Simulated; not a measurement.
```sh
dft run in.yaml --threads 2 --pin off --events-out ev --progress --plain --max-ram 4352MiB
```

```yaml
crystal:
  periodic: [false, false, false]
  atoms:
    - {symbol: C, position_ang: [0.094273, 0.150845, -1.695274]}
    - {symbol: Si, position_ang: [-0.102727, -0.106223, 1.295390]}
    - {symbol: C, position_ang: [0.002054, 0.055784, -0.495705]}
    - {symbol: O, position_ang: [-1.211782, 0.460992, 2.156614]}
    - {symbol: H, position_ang: [0.167597, 0.239927, -2.756072]}
    - {symbol: H, position_ang: [1.053070, -0.874537, 1.803245]}
basis:
  gaussian: {orbitals: def2-TZVPP}
hamiltonian: {xc: {name: wB97M-V}}
```

Describe the molecule in this file.

The molecule is C₂H₂OSi. The point group is Cs. All atoms lie on one plane. Coordination: 2 C linear; 1 Si trigonal planar.

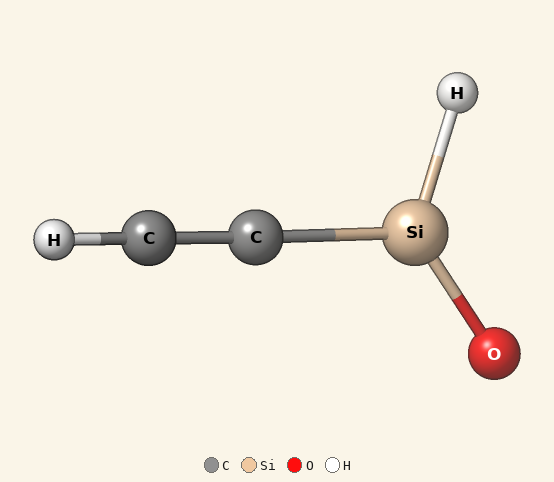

Time and hardware: the wB97M-V/def2-TZVPP run behind this (6 atoms in its input) needed 5.5 s on 2 threads of Arm Neoverse V1. The host was shared, and the program was a development build.
